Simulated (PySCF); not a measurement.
# Run report: C₅H₈N₂, NMR shielding calculation

System: C₅H₈N₂ (1,5-dimethyl-1h-pyrazole), SMILES Cc1ccnn1C.
Method: GIAO KT2/pcSseg-1 NMR shielding, non-relativistic, gas phase (PySCF 2.14.0).

The geometry comes from this level: GFN2-xTB, MD frame at 7684.5 fs, 700 K. Figures and captions count atoms from 1; the log counts them from 0 in places.

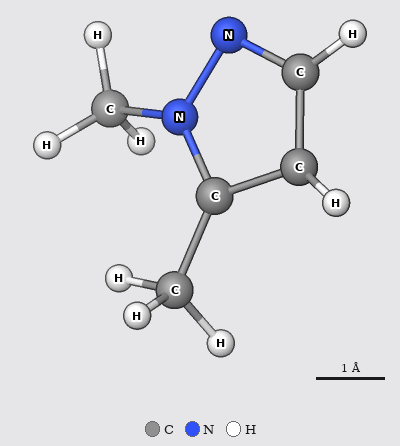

Figure 1. The structure as given in the input (ball-and-stick view, seen at a tilt). Bond lengths as drawn: C–C 1.42 to 1.52 Å, C–H 1.03 to 1.17 Å, C–N 1.33 to 1.56 Å and N–N 1.45 Å.

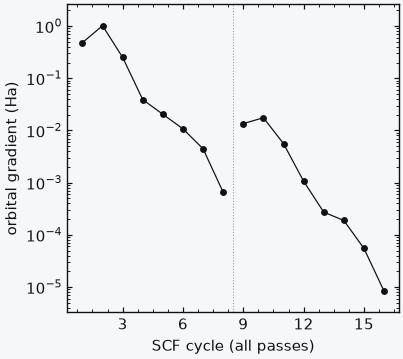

Figure 2. Convergence of the self-consistent field: orbital gradient against the SCF cycle. The dotted line marks the change from a coarse to the final integration grid. The first 8 cycles use a coarse grid, the final grid takes over at cycle 9, and the field converges after 16 cycles in all.

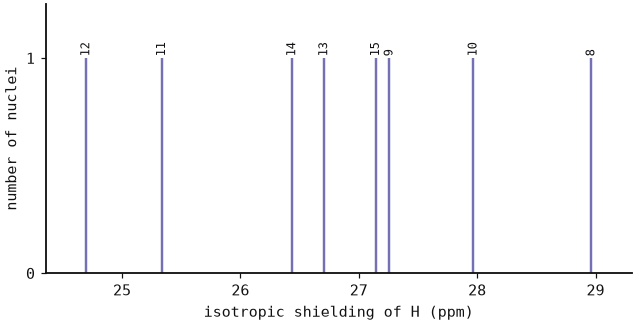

Figure 3. Isotropic shieldings of the hydrogen nuclei in this fixed geometry, labelled by atom number; shielding grows to the right, so chemical shift grows to the left. The least shielded is H12 (24.7 ppm), the most shielded H8 (29.0 ppm).

The input and output of the run follow.

Input file:
```
{"job": {"kind": "nmr", "xc": "KT2", "basis": "pcSseg-1", "pop": false}, "charge": 0, "multiplicity": 1}
C     -4.274163     8.942981     3.722835
C     -4.241745     8.660680     2.229121
C     -4.747759     7.533732     1.471912
C     -4.520395     7.932625     0.123110
N     -3.880724     9.078057    -0.107087
N     -3.839523     9.580829     1.247004
C     -3.661716    11.121717     1.380288
H     -3.473209     8.495224     4.300602
H     -5.324473     8.898718     4.227764
H     -4.022489    10.054210     3.766055
H     -4.920838     6.574924     1.846858
H     -4.740766     7.266479    -0.636023
H     -2.929265    11.319604     2.199602
H     -3.241391    11.407998     0.403063
H     -4.664494    11.552994     1.645101
```

The first line tells a small driver script what to run in PySCF; the rest is the geometry in Å.

Launched with:
```bash
OMP_NUM_THREADS=1 python <driver script> task.json out
```

Log:
```
coarse grid: 12520 points
cycle   1  E = -309.9521336226  dE =  5.724e-01  |g| = 4.801e-01  |ddm| = 3.477e+00
cycle   2  E = -309.7461106249  dE =  2.060e-01  |g| = 1.015e+00  |ddm| = 1.345e+00
cycle   3  E = -309.9990489262  dE = -2.529e-01  |g| = 2.512e-01  |ddm| = 1.055e+00
cycle   4  E = -310.0155106083  dE = -1.646e-02  |g| = 3.893e-02  |ddm| = 2.695e-01
cycle   5  E = -310.0157812453  dE = -2.706e-04  |g| = 2.040e-02  |ddm| = 5.751e-02
cycle   6  E = -310.0158626671  dE = -8.142e-05  |g| = 1.074e-02  |ddm| = 2.773e-02
cycle   7  E = -310.0158861226  dE = -2.346e-05  |g| = 4.449e-03  |ddm| = 1.122e-02
cycle   8  E = -310.0158908339  dE = -4.711e-06  |g| = 6.535e-04  |ddm| = 3.856e-03
final grid: 121000 points
cycle   9  E = -309.9950590042  dE = -2.780e-04  |g| = 1.352e-02  |ddm| = 5.924e-02
cycle  10  E = -309.9950234184  dE =  3.559e-05  |g| = 1.751e-02  |ddm| = 2.999e-02
cycle  11  E = -309.9950984875  dE = -7.507e-05  |g| = 5.590e-03  |ddm| = 2.059e-02
cycle  12  E = -309.9951060402  dE = -7.553e-06  |g| = 1.064e-03  |ddm| = 5.368e-03
cycle  13  E = -309.9951062984  dE = -2.582e-07  |g| = 2.725e-04  |ddm| = 1.135e-03
cycle  14  E = -309.9951063089  dE = -1.052e-08  |g| = 1.885e-04  |ddm| = 3.885e-04
cycle  15  E = -309.9951063171  dE = -8.111e-09  |g| = 5.493e-05  |ddm| = 1.894e-04
cycle  16  E = -309.9951063178  dE = -7.471e-10  |g| = 8.342e-06  |ddm| = 5.232e-05
converged SCF energy = -309.9951063178

GIAO shielding tensors (ppm)
atom      isotropic    diamagn.    paramagn.     s11        s22        s33       span
  0 C      166.775     222.160     -55.384    147.056    169.420    183.850     36.795
  1 C       33.617     262.872    -229.255    -41.702     18.659    123.893    165.595
  2 C       73.492     259.300    -185.808     -6.319     80.847    145.948    152.268
  3 C       44.656     266.659    -222.002    -42.985     37.357    139.598    182.583
  4 N      -87.947     329.671    -417.618   -235.510   -115.244     86.913    322.423
  5 N        8.574     353.371    -344.797    -92.405     46.831     71.295    163.700
  6 C      132.517     239.624    -107.107    108.503    114.753    174.295     65.792
  7 H       28.964      33.889      -4.924     25.401     25.862     35.630     10.229
  8 H       27.259      15.080      12.179     22.848     25.073     33.855     11.007
  9 H       27.968       9.920      18.048     22.509     29.745     31.651      9.142
 10 H       25.336      42.738     -17.401     23.967     24.215     27.827      3.860
 11 H       24.696      43.369     -18.673     23.130     24.380     26.579      3.449
 12 H       26.706      24.665       2.041     22.513     26.312     31.294      8.781
 13 H       26.436      25.733       0.703     22.289     26.221     30.798      8.508
 14 H       27.144      11.773      15.371     23.590     24.963     32.880      9.291
```

Key numbers:

- outcome: converged
- total energy: −309.995106 hartree
- HOMO: −5.49 eV
- LUMO: −0.89 eV
- dipole moment: 2.83 D
- isotropic shielding, C: 33.6 to 166.8 ppm
- isotropic shielding, N: −87.9 to 8.6 ppm
- isotropic shielding, H: 24.7 to 29.0 ppm
- hardware: 1 CPU thread, shared host
- wall time: 40 s
- peak memory: 0.64 GiB

Hardware used: one thread of Arm Neoverse N1. The machine was shared with other jobs.
